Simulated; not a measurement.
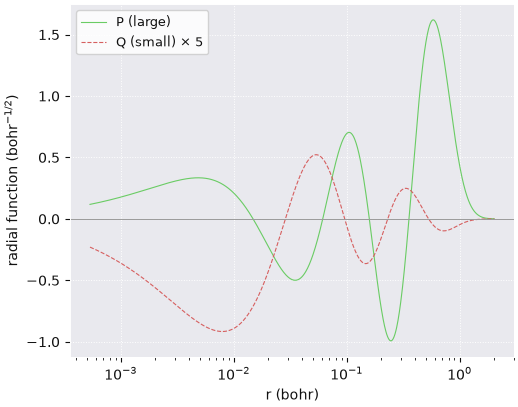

The Pu³¹⁺ ion; electrons: [Kr] 4d10 4f14 5s2 5p1 (open shells shared over both j by 2j + 1). All numbers are computed, not measured: Dirac Kohn-Sham, BLYP, spin-unpolarised, spherical densities, finite nucleus (the in-house radial solver).

The plot shows the large and small radial components of the 5s1/2 spinor.

Q: Describe it and give its main numbers.

Answer: The spinor has κ = −1: the large component has l = 0 and 4 radial nodes (r = 0.0148, 0.0614, 0.159 and 0.356 bohr), the small one has l = 1. The small component carries 0.16 % of the norm; ⟨r⟩ = 0.591 bohr and the eigenvalue is −1121 eV.

Timing: the run behind this took 0.14 s of wall time on one thread (processor not recorded).
